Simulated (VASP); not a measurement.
# SnS₂ and SnSe₂: how the bands change down the column

SnS₂ and SnSe₂ in single layers of one structure, both computed with PBE in VASP. They differ in one element alone, S and Se, which stand in one column of the periodic table. Each panel has its zero at its own valence-band top.

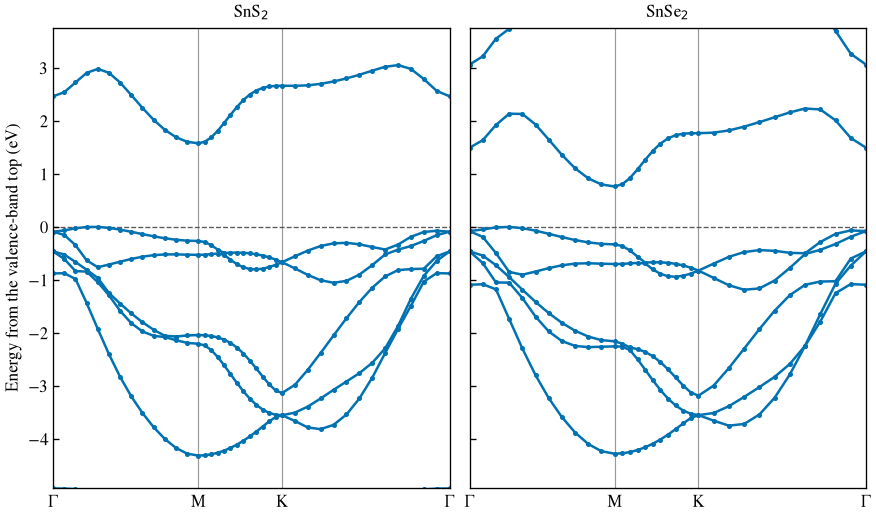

| compound | a (Å) | gap on the path (eV) | kind | valence top | conduction bottom |
| --- | --- | --- | --- | --- | --- |
| SnS₂ | 3.66 | 1.58 | indirect | between Γ and M (about 31 % of the way from Γ) | M |
| SnSe₂ | 3.85 | 0.76 | indirect | between Γ and M (about 27 % of the way from Γ) | M |

From SnS₂ to SnSe₂ the gap falls, from 1.58 to 0.76 eV. Both gaps are indirect on this path. Spin–orbit coupling is left out, which matters most for the heaviest of them.

Run times and hardware (VASP, SCF and bands, 3 atoms, k-mesh 9×9×1), on shared hosts:

| level | formula | cutoff | hardware | wall time |
| --- | --- | --- | --- | --- |
| PBE+D3(BJ) | SnS2 | 350 eV | 4 MPI ranks of Intel Xeon 6975P-C (Granite Rapids) | 8.8 s |
| PBE | SnSe2 | 300 eV | 8 MPI ranks of Intel Xeon 6975P-C (Granite Rapids) | 15 s |
